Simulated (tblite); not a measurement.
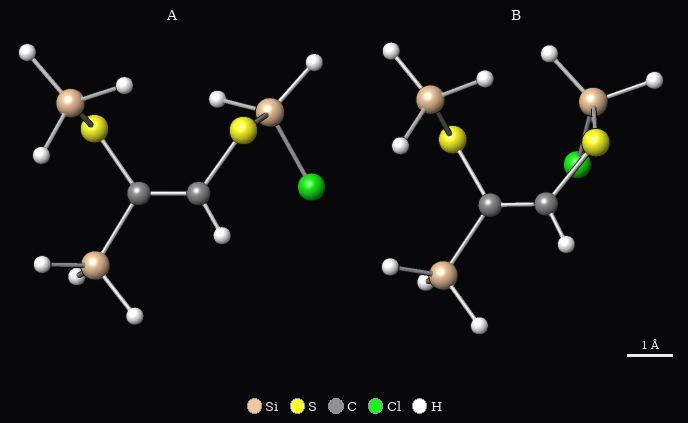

Two geometries of C$_{2}$H$_{9}$ClS$_{2}$Si$_{3}$, drawn at one scale. One is the start of a relaxation, the other its converged end. Style: ball-and-stick. Shown at a tilt.

All numbers below come from GFN2-xTB geometry optimisation, gas phase in tblite 0.8.0. 

Which geometry has the lower energy?

Answer. Structure B is the relaxed one. The atom that moves furthest after the best rigid fit is the Cl atom (1.84 Å). Largest moves by element: Cl 1.84 Å, H 1.54 Å, Si 0.62 Å, S 0.54 Å, C 0.37 Å. Near-neighbour distances that change, for instance: S–Si 4.209 → 3.340 Å, Cl–Si 2.048 → 2.004 Å, C–S 1.730 → 1.766 Å, H–Si 1.487 → 1.453 Å. Bond angles that change, for instance: S–Si–H 109.8° → 100.6°, S–Si–H 108.7° → 101.4°, Si–S–C 104.3° → 98.7°. Among other motions, groups turn about C–S by about 40°, S–Si by about 30°. After 170 geometry steps the energy has fallen by 0.313 eV.

Time and hardware: the GFN2-xTB geometry optimisation behind this (17 atoms in its input) took 4.2 s of wall time on one thread of Arm Neoverse N1, with a peak memory of 0.18 GiB. The host was shared with other jobs.
